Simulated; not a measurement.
## Re(0001) / 5.5 Å vacuum / Tc(0001) under bias

Aim: the current through Re(0001) / 5.5 Å vacuum / Tc(0001) against voltage, with the density solved under bias.

Program: an electronic-structure code. Level of theory: plane-wave DFT, PBEsol, PAW files; density and current solved under bias between two reservoirs (Landauer), atoms on ideal sites; PAW set dft+soft_1. Results are calculated unless marked as measured.

### 1. The structure

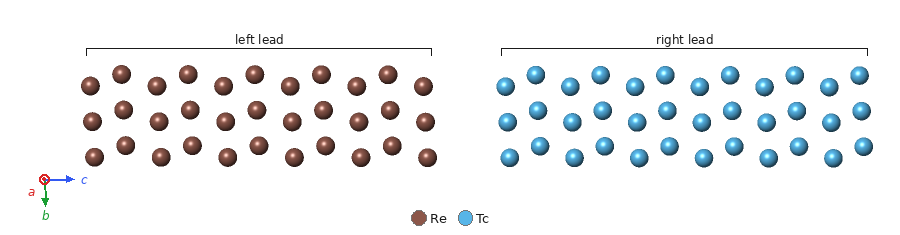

Start, viewed from the side, with the c axis across the page; rhenium brown, technetium blue. 1×3×1 cells are drawn.

The cell holds 23 atoms: 11 Re and 12 Tc. Cell: a = 2.761 Å, b = 2.761 Å, c = 65.617 Å, α = 90.0°, β = 90.0°, γ = 120.0°. It derives from Re and Tc. Regions: left lead, 11 atoms (11 Re); right lead, 12 atoms (12 Tc). Vacuum lies along c.

### 2. The bias sweep

The density is solved on a 8×8 mesh with one point along the slab's normal, since vacuum closes the cell; the transmission takes a finer 18×18 mesh, because tunnelling weighs small parts of the zone. The current is taken at 300 K, and the energy step of 0.036 eV resolves that Fermi function; the density is filled with the wider smearing of 0.1 eV, which the coarser mesh needs. The outer part of each lead acts as a reservoir. Both signs of the bias are run because the two electrodes differ.

input.yaml reads:

```yaml
crystal:
  lattice:
    - [2.7608, 0.0, 0.0]
    - [-1.3804, 2.3909229348, 0.0]
    - [0.0, 0.0, 65.6168908341]
  atoms:
    - { symbol: Re, position: [0.3333333333, 0.6666666667, 0.1066798489] }
    - { symbol: Re, position: [0.6666666667, 0.3333333333, 0.1406512848] }
    - { symbol: Re, position: [0.3333333333, 0.6666666667, 0.1746227207] }
    - { symbol: Re, position: [0.6666666667, 0.3333333333, 0.2085941566] }
    - { symbol: Re, position: [0.3333333333, 0.6666666667, 0.2425655925] }
    - { symbol: Re, position: [0.6666666667, 0.3333333333, 0.2765370283] }
    - { symbol: Re, position: [0.3333333333, 0.6666666667, 0.3105084642] }
    - { symbol: Re, position: [0.6666666667, 0.3333333333, 0.3444799001] }
    - { symbol: Re, position: [0.3333333333, 0.6666666667, 0.378451336] }
    - { symbol: Re, position: [0.6666666667, 0.3333333333, 0.4124227719] }
    - { symbol: Re, position: [0.3333333333, 0.6666666667, 0.4463942078] }
    - { symbol: Tc, position: [0.3333333333, 0.6666666667, 0.5302140891] }
    - { symbol: Tc, position: [0.6666666667, 0.3333333333, 0.5632237311] }
    - { symbol: Tc, position: [0.3333333333, 0.6666666667, 0.5962333731] }
    - { symbol: Tc, position: [0.6666666667, 0.3333333333, 0.6292430151] }
    - { symbol: Tc, position: [0.3333333333, 0.6666666667, 0.6622526571] }
    - { symbol: Tc, position: [0.6666666667, 0.3333333333, 0.6952622991] }
    - { symbol: Tc, position: [0.3333333333, 0.6666666667, 0.7282719411] }
    - { symbol: Tc, position: [0.6666666667, 0.3333333333, 0.7612815831] }
    - { symbol: Tc, position: [0.3333333333, 0.6666666667, 0.7942912251] }
    - { symbol: Tc, position: [0.6666666667, 0.3333333333, 0.8273008671] }
    - { symbol: Tc, position: [0.3333333333, 0.6666666667, 0.8603105091] }
    - { symbol: Tc, position: [0.6666666667, 0.3333333333, 0.8933201511] }
kpoints:
  mp_grid: { grid: [8, 8, 1] }
hamiltonian:
  xc: pbesol
  pseudopotentials: { kind: paw, paw: { Re: "soft_1/Re.paw" }, xc_functional: pbe }
scf:
  occupations: { method: fermi_dirac, width: 0.1 }
  max_iter: 80
output:
  current_voltage:
    leads: [[4, 6], [16, 18]]
    bias: [0.5, -0.5, 1.0, -1.0]
    kmesh: [18, 18]
    de: 0.036
    electrode_ends: [10, 11]
  write_potential: true
  write_density: true
  volumetric_format: npy
  elf: true
```

Launch:

```console
dft run input.yaml --threads 4 --pin off --max-ram 15360MiB --backend cpu --events-out ev --progress --plain --runs-dir out
```

Numbers of over 12 decimals in the logs are rounded to 6 here.

The log of the run:

```text
Engine: dft, aarch64-unknown-linux-gnu
Pseudopotentials: kind: paw
Pseudopotential: Re, paw, valence charge 15, recommended cutoff 420 eV (normal), soft_1/Re.paw
Pseudopotential: Tc, paw, valence charge 15, recommended cutoff 500 eV (normal), Tc.paw
Functional definition: PBEsol
  exchange = pbesol_x
  correlation = pbesol_c
Crystal: 23 atoms, lattice volume = 433.128 Å³
Basis set: ecut = 500 eV, 10655 PW (Γ)
Bands: 207, of which v1, the nominal top of the filled ones, is band 173 counted from 1 (172 counted from 0)
Symmetry: 6 space group operations
Space group: P3m1 (ITA 156), of the structure as read, at distance tolerance 7.6e-5 Å
k-points: 10 of 64 (time reversal used)
Non-local potential: Re, projectors of the file, l = 0: 3, l = 1: 2, l = 2: 2, l = 3: 1
Non-local potential: Tc, projectors of the file, l = 0: 3, l = 1: 3, l = 2: 2, l = 3: 2
PAW form: soft (Blöchl's): semilocal exchange-correlation on the pseudo side does not see the compensation charge
PAW frozen core: Re, regenerated for the run's functional, and the local potential with it (the file was generated under x = pbe(κ = 0.804, μ = 0.219515), c = pbe(β = 0.066725))
PAW frozen core: Tc, regenerated for the run's functional, and the local potential with it (the file was generated under x = pbe(κ = 0.804, μ = 0.219515), c = pbe(β = 0.066725))
PAW one-centre angular grid: Re, 590 points (default); XC on 64 Gauss nodes
PAW one-centre angular grid: Tc, 590 points (default); XC on 64 Gauss nodes
Initial wavefunctions: pseudopotential atomic-orbital guess
Functional: x = pbesol(κ = 0.804, μ = 0.123457), c = pbesol(β = 0.046)
SCF iter   1: F=—  HF=-182185.567769 eV  |F-HF|=—  |Δ(HF+E_count)|=         —  Δρ=8.10e-2  dr2=8.47e3  ethr=3.10e-3  ⟨swp⟩=7.0  Hψ=8099  notcnv=0
preconditioner: auto → LDOS  [metal: Δε(μ)=0.029 eV  Ē_g=5.090 eV  σ=0.100 eV  W_gap=0.07  n_scr=54 (ndim 8)  ℏωp=22.6 eV  f_vac=0.192  D(μ)=25.21/eV (n_scr^D=300)  β→1.0]
SCF iter   2: F=—  HF=-182172.001863 eV  |F-HF|=—  |Δ(HF+E_count)|=    1.36e1  Δρ=4.01e-2  dr2=3.59e2  ethr=3.10e-3  ⟨swp⟩=3.5  Hψ=4989  notcnv=0  defer=21
SCF iter   3: F=—  HF=-182169.713021 eV  |F-HF|=—  |Δ(HF+E_count)|=    2.29e0  Δρ=1.02e-2  dr2=1.26e1  ethr=3.10e-3  ⟨swp⟩=2.9  Hψ=4105  notcnv=0  defer=27
SCF iter   4: F=—  HF=-182169.514177 eV  |F-HF|=—  |Δ(HF+E_count)|=   1.99e-1  Δρ=2.42e-3  dr2=1.86e-1  ethr=3.10e-3  ⟨swp⟩=2.0  Hψ=2889  notcnv=0  defer=27
SCF iter   5: F=—  HF=-182169.487277 eV  |F-HF|=—  |Δ(HF+E_count)|=   2.69e-2  Δρ=9.76e-4  dr2=3.43e-2  ethr=5.41e-5  ⟨swp⟩=3.1  Hψ=4026  notcnv=0  defer=27
SCF iter   6: F=—  HF=-182169.486110 eV  |F-HF|=—  |Δ(HF+E_count)|=   1.17e-3  Δρ=3.20e-4  dr2=2.70e-3  ethr=9.94e-6  ⟨swp⟩=2.1  Hψ=2839  notcnv=0  defer=27
SCF iter   7: F=—  HF=-182169.486126 eV  |F-HF|=—  |Δ(HF+E_count)|=   1.60e-5  Δρ=1.35e-4  dr2=5.32e-4  ethr=7.83e-7  ⟨swp⟩=2.5  Hψ=2997  notcnv=0  defer=27
SCF iter   8: F=—  HF=-182169.486085 eV  |F-HF|=—  |Δ(HF+E_count)|=   4.08e-5  Δρ=3.74e-5  dr2=5.34e-5  ethr=1.54e-7  ⟨swp⟩=2.7  Hψ=3556  notcnv=0  defer=27
SCF iter   9: F=—  HF=-182169.486807 eV  |F-HF|=—  |Δ(HF+E_count)|=   7.22e-4  Δρ=1.58e-5  dr2=8.16e-6  ethr=1.55e-8  ⟨swp⟩=2.1  Hψ=2941  notcnv=0  defer=27
SCF iter  10: F=—  HF=-182169.486808 eV  |F-HF|=—  |Δ(HF+E_count)|=   6.99e-7  Δρ=5.06e-6  dr2=4.88e-7  ethr=2.37e-9  ⟨swp⟩=2.2  Hψ=2658  notcnv=0  defer=27
SCF iter  11: F=-182169.486808 eV  HF=-182169.486808 eV  |F-HF|=1.76e-8  |Δ(HF+E_count)|=   8.64e-8  Δρ=1.75e-6  dr2=3.59e-8  ethr=2.90e-11  ⟨swp⟩=8.4  Hψ=6232  notcnv=0
SCF 1 converged in 11 iterations: F = -182169.486808 eV  dr2 = 3.59e-8
  greatest PAW one-centre occupation: 0.999 electrons in one spin orbital (limit 2), on the Re atom at site 4 (counted from 0), in its partial waves of l = 0
bias +0 V, iteration  1: dr2 2.87e-1 eV, mean Fermi level 16.6756 eV
bias +0 V, iteration  2: dr2 1.92e-3 eV, mean Fermi level 16.6756 eV
bias +0 V, iteration  3: dr2 4.71e-4 eV, mean Fermi level 16.6767 eV
bias +0 V, iteration  4: dr2 3.07e-5 eV, mean Fermi level 16.6768 eV
bias +0 V, iteration  5: dr2 2.76e-6 eV, mean Fermi level 16.6770 eV
bias +0 V, iteration  6: dr2 8.08e-8 eV, mean Fermi level 16.6771 eV
bias +0.5 V, iteration  1: dr2 6.93e2 eV, mean Fermi level 16.7127 eV
bias +0.5 V, iteration  2: dr2 9.71e1 eV, mean Fermi level 16.6879 eV
bias +0.5 V, iteration  3: dr2 1.50e0 eV, mean Fermi level 16.6836 eV
bias +0.5 V, iteration  4: dr2 2.50e-2 eV, mean Fermi level 16.6831 eV
bias +0.5 V, iteration  5: dr2 7.51e-4 eV, mean Fermi level 16.6834 eV
bias +0.5 V, iteration  6: dr2 1.04e-4 eV, mean Fermi level 16.6833 eV
bias +0.5 V, iteration  7: dr2 4.49e-6 eV, mean Fermi level 16.6833 eV
bias +0.5 V, iteration  8: dr2 2.39e-7 eV, mean Fermi level 16.6832 eV
bias +0.5 V, iteration  9: dr2 4.93e-8 eV, mean Fermi level 16.6833 eV
bias -0.5 V, iteration  1: dr2 1.03e-2 eV, mean Fermi level 16.6713 eV
bias -0.5 V, iteration  2: dr2 4.07e-3 eV, mean Fermi level 16.6736 eV
bias -0.5 V, iteration  3: dr2 2.40e-4 eV, mean Fermi level 16.6741 eV
bias -0.5 V, iteration  4: dr2 6.20e-6 eV, mean Fermi level 16.6744 eV
bias -0.5 V, iteration  5: dr2 2.84e-6 eV, mean Fermi level 16.6745 eV
bias -0.5 V, iteration  6: dr2 4.18e-7 eV, mean Fermi level 16.6745 eV
bias -0.5 V, iteration  7: dr2 2.83e-8 eV, mean Fermi level 16.6745 eV
bias +1 V, iteration  1: dr2 7.04e-1 eV, mean Fermi level 16.6878 eV
bias +1 V, iteration  2: dr2 8.67e-2 eV, mean Fermi level 16.6926 eV
bias +1 V, iteration  3: dr2 4.39e-3 eV, mean Fermi level 16.6947 eV
bias +1 V, iteration  4: dr2 1.79e-4 eV, mean Fermi level 16.6954 eV
bias +1 V, iteration  5: dr2 5.57e-5 eV, mean Fermi level 16.6951 eV
bias +1 V, iteration  6: dr2 4.07e-6 eV, mean Fermi level 16.6952 eV
bias +1 V, iteration  7: dr2 1.50e-6 eV, mean Fermi level 16.6953 eV
bias +1 V, iteration  8: dr2 1.76e-7 eV, mean Fermi level 16.6953 eV
bias +1 V, iteration  9: dr2 1.50e-8 eV, mean Fermi level 16.6953 eV
bias -1 V, iteration  1: dr2 5.05e-1 eV, mean Fermi level 16.6643 eV
bias -1 V, iteration  2: dr2 3.81e-2 eV, mean Fermi level 16.6673 eV
bias -1 V, iteration  3: dr2 7.84e-3 eV, mean Fermi level 16.6688 eV
bias -1 V, iteration  4: dr2 4.34e-4 eV, mean Fermi level 16.6693 eV
bias -1 V, iteration  5: dr2 1.28e-4 eV, mean Fermi level 16.6690 eV
bias -1 V, iteration  6: dr2 3.85e-6 eV, mean Fermi level 16.6691 eV
bias -1 V, iteration  7: dr2 4.61e-6 eV, mean Fermi level 16.6692 eV
bias -1 V, iteration  8: dr2 1.72e-7 eV, mean Fermi level 16.6692 eV
bias -1 V, iteration  9: dr2 2.77e-8 eV, mean Fermi level 16.6692 eV
transmission: 174 of 1739 steps passed
transmission: 348 of 1739 steps passed
[...]
transmission: 1739 of 1739 steps passed
WARN: The output density's exchange-correlation potential varies sharply where the density is thin. Do not read a vacuum level from v_tot or v_xc, or from such a field of the output density. On a cell that repeats whose density bears no net charge and no dipole along the vacuum's axis use v_es (v_loc + v_h of the components); under efield.dipole_correction with no amplitude use v_es + v_field, which holds any externa [...]
SCF converged after 11 iterations
Free energy (F): -182169.486808 eV
Harris-Foulkes:  -182169.486808 eV  (|F-HF|=1.76e-8)
Internal energy: -182168.735161 eV  (E = F + TS)
E sigma→0 (E₀):  -182169.110985 eV
Entropy (-TS):   -0.751647 eV (-32.680 meV/atom)
Fermi energy:    16.668899 eV
--- Per-component energies (eV) ---
  E_band       = -3591.382183
  E_kinetic    = 13214.013437
  E_local      = -490871.199637  (includes V_loc(G=0)·N_el)
  E_nonlocal   = 4372.655749
  E_hartree    = 239775.628505
  E_xc         = -6740.988206
  E_vxc        = -6705.065184  (∫ρ·V_xc dr)
  E_paw        = -132971.105207  (= ΣΔE_a)
  E_vpaw       = -3153.046442  (= ΣTr[D̂ρ^β])
  E_aug_tail   = 0.000019  (compensation charges beyond the density's cutoff)
  E_ewald      = 191046.971451
  E_core_change = 5.288727  (= ΣΔE_core)
  E_smearing   = -0.751647  (= −TS)
  E_closure    = 0.000000  (closes the sum)
  Σ components = -182169.486808   (vs F -182169.486808, Δ=0.00e0)
--- Band table (eV; the first three rows and the last of 10) ---
  k-point 0: bands = [... 169 lower, 15.6965, 15.6965, 15.7188, 15.7370, 15.7370, 15.8130, 15.8130, 15.8736, ... 30 higher]
  k-point 1: bands = [... 169 lower, 15.7894, 15.8380, 15.8817, 15.8858, 15.9274, 15.9303, 16.0079, 16.0679, ... 30 higher]
  k-point 2: bands = [... 169 lower, 16.1733, 16.2276, 16.2719, 16.3678, 16.5505, 16.6260, 16.8472, 16.8562, ... 30 higher]
  k-point 9: bands = [... 169 lower, 16.5661, 16.6188, 16.6573, 16.8215, 16.8434, 17.1944, 17.2005, 17.7217, ... 30 higher]
--- Current–voltage curve ---
  leads      : [4, 6] from 7.00 to 29.29 and [16, 18] from 34.79 to 58.62 Å, reservoirs outside 21.19 and 43.45
  electrodes : end at 29.29 and 34.79 Å
  density    : 311 bands, filled at a thermal energy of 1.000e-1 eV; current at 300 K
  bias (V)   current (A)   every other point   every other energy   edges, levels   drop (V)   electrons moved   misfit (meV)   iterations
        +0      0.0000e0            0.0000e0             0.0000e0        0.0000e0     +0.000            0.00e0          102.7   6
      +0.5     1.5972e-6           1.1193e-6            1.5867e-6       2.5762e-9     +0.477           5.27e-3          106.6   9
      -0.5    -1.5240e-6          -1.2363e-6           -1.5098e-6       4.5646e-8     -0.474          -4.55e-3           95.1   7
        +1     4.0685e-6           2.6562e-6            4.0671e-6       1.8953e-8     +0.957           1.06e-2          111.8   9
        -1    -2.7665e-6          -2.6526e-6           -2.7510e-6       3.9459e-8     -0.963          -1.22e-2           99.2   9
  At 0 V the conductance is 3.3044e-6 S, 5.0060e13 S/m².
```

Elapsed: 25 min, on 4 threads of Arm Neoverse V1, shared host; peak memory 4.4 GiB; 83 min of CPU time.

The column dr2 measures how far the density is from self-consistency, as an energy; F and HF (Harris–Foulkes) agree once it is small.

This step gave:

| Property | Result |
| --- | --- |
| free energy | -182169.4868 eV |
| energy at zero smearing | -182169.1110 eV |
| Fermi energy | 16.67 eV |
| conductance at 0 V | 5.01e13 S/m² |
| conductance at 0 V per cell | 0.04265 G₀ |
| current at 0.5 V | 1.60e-6 A |
| voltage drop at 0.5 V | 0.4773 V |
| current at -0.5 V | -1.52e-6 A |
| voltage drop at -0.5 V | -0.4738 V |
| current at 1 V | 4.07e-6 A |
| voltage drop at 1 V | 0.9565 V |
| current at -1 V | -2.77e-6 A |
| voltage drop at -1 V | -0.9633 V |
| cell area | 6.601 Å² |
| I/V at the lowest positive bias, per cell | 0.04123 G₀ |

Cell area 6.601 Å². Current through one cell, I against bias:

```csv
bias (V),"current through one cell, I (μA)"
-1.000,-2.77
-0.500,-1.52
0.000,0
0.500,1.60
1.000,4.07
```

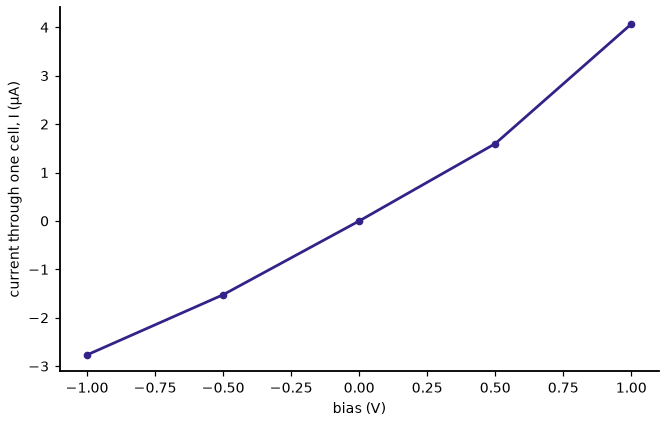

Current through one cell, I against bias.

Curves for up to five of the biases; the window between the two Fermi levels is ±V/2. Table of transmission per spin, zone mean by energy, zero at the mean Fermi level; read off at these points:

```csv
energy (eV),0 V,0.5 V,-0.5 V,1 V,-1 V
-0.70,-,-,-,0.0412,0.0246
-0.60,-,-,-,0.0464,0.0203
-0.50,-,0.0538,0.0318,0.0370,0.0344
-0.40,-,0.0363,0.0322,0.0407,0.0295
-0.30,-,0.0781,0.0365,0.0632,0.0313
-0.29,-,0.0851,0.0315,0.0675,0.0330
-0.20,0.0452,0.0695,0.0287,0.0655,0.0560
-0.14,0.0674,0.0685,0.0361,0.0602,0.0455
-0.10,0.0449,0.0581,0.0366,0.0643,0.0465
0.00,0.0523,0.0244,0.0521,0.0760,0.0414
0.10,0.0433,0.0229,0.0398,0.0575,0.0384
0.18,0.0559,0.0423,0.0532,0.0487,0.0390
0.20,0.0526,0.0295,0.0446,0.0458,0.0417
0.30,-,0.0344,0.0320,0.0471,0.0156
0.36,-,0.0374,0.0313,0.0781,0.0239
0.40,-,0.0373,0.0353,0.0361,0.0372
0.50,-,0.0645,0.0256,0.0220,0.0261
0.60,-,-,-,0.0329,0.0227
0.70,-,-,-,0.0608,0.0238
```

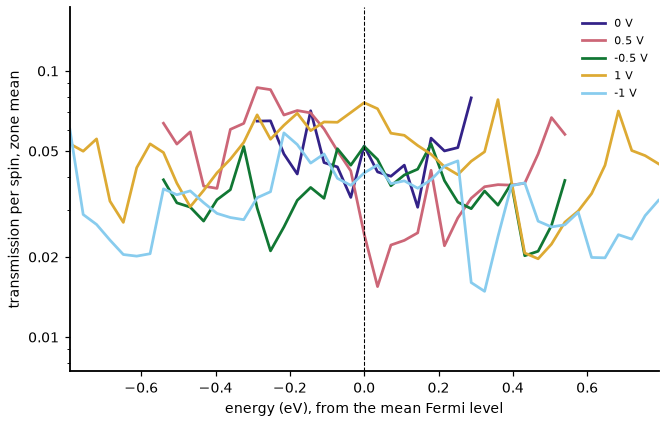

Transmission per spin, zone mean against energy.

Table of open channels of the leads at 0 V, zone mean by energy, zero at the Fermi level:

```csv
energy (eV),channels left,channels right
-0.288,1.35,1.5
-0.252,1.33,1.44
-0.216,1.49,1.46
-0.180,1.43,1.51
-0.144,1.41,1.48
-0.108,1.30,1.46
-0.072,1.32,1.51
-0.036,1.28,1.44
0.000,1.33,1.48
0.036,1.33,1.49
0.072,1.31,1.43
0.108,1.30,1.51
0.144,1.30,1.51
0.180,1.33,1.43
0.216,1.38,1.40
0.252,1.34,1.30
0.288,1.38,1.30
```

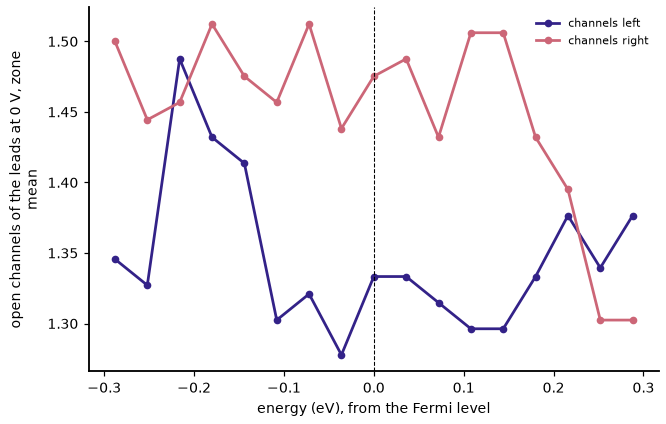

Open channels of the leads at 0 V, zone mean against energy.

Hartree potential energy less that at 0 V, planar mean against z:

```csv
z (Å),0.5 V (eV),-0.5 V (eV),1 V (eV),-1 V (eV)
0,0.0049,-0.00329,0.0142,-0.0076
10,0.256,-0.253,0.518,-0.508
20,0.248,-0.247,0.502,-0.498
30,0.237,-0.231,0.462,-0.486
40,-0.230,0.231,-0.459,0.467
50,-0.242,0.246,-0.479,0.489
60,-0.242,0.247,-0.481,0.491
```

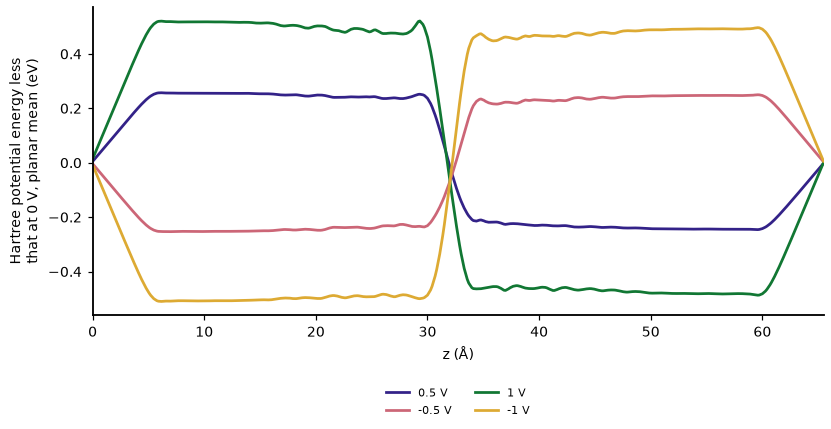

Hartree potential energy less that at 0 V, planar mean against z.

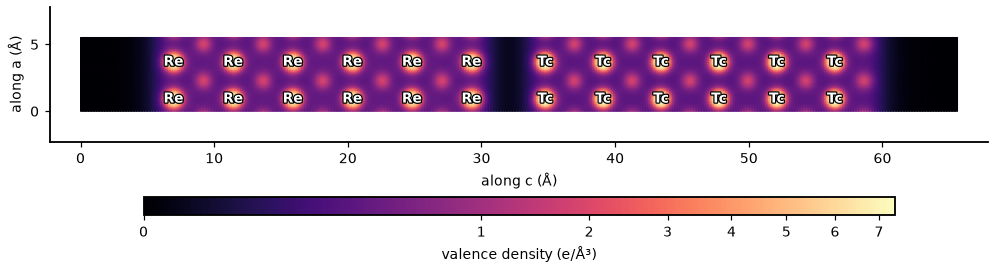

Valence density in the ca plane at fractional y = 0.667, with atoms of Re and Tc within 0.2 Å of it. It is the smooth field of the valence electrons, not physical close to the nuclei. The colour scale is stretched toward low values.

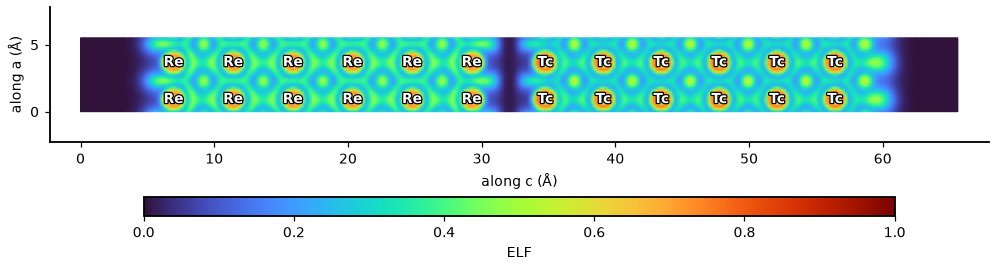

ELF in the ca plane at fractional y = 0.667, with atoms of Re and Tc within 0.2 Å of it. It is the smooth field of the valence electrons, not physical close to the nuclei.

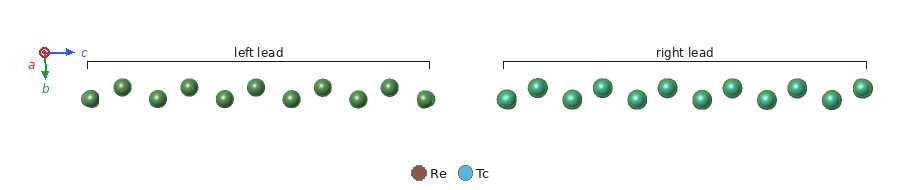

Surface of ELF = 0.69.

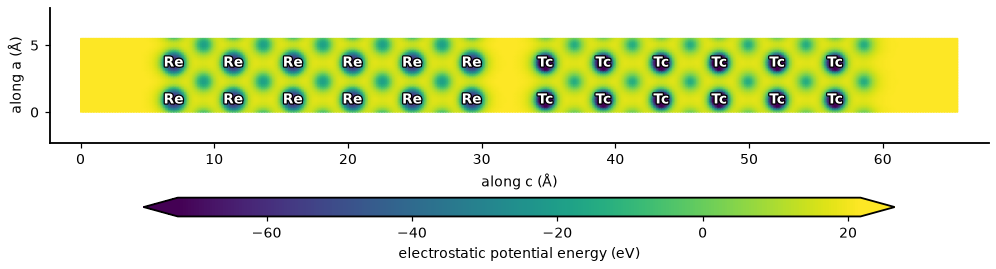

Electrostatic potential energy in the ca plane at fractional y = 0.667, with atoms of Re and Tc within 0.2 Å of it. With pseudopotentials it is smooth inside the atoms' cores, unlike the true potential.

The biased cycles converged, and the potential of a lead differs from one period to the next by at most 112 meV, more than the few hundredths of an eV wanted.

By hand: at 1 V the transmission averages 0.0527 per spin between −V/2 and V/2, so I ≈ G0 T V = 7.748×10⁻⁵ S × 0.0527 × 1 V = 4.1e-6 A, against 4.1e-6 A from the program's sum.

(Part 1 of 2 ends here.)

[Logs are printed without paths, hosts, clocks, repeated set-up lines and the standing remarks that a program may print on its own settings, such as how far it seeks lower states.]

[Hosts, paths, dates, database ids (printed as entryN), source tags and the programs' standing remarks are cut or masked in the printed files.]
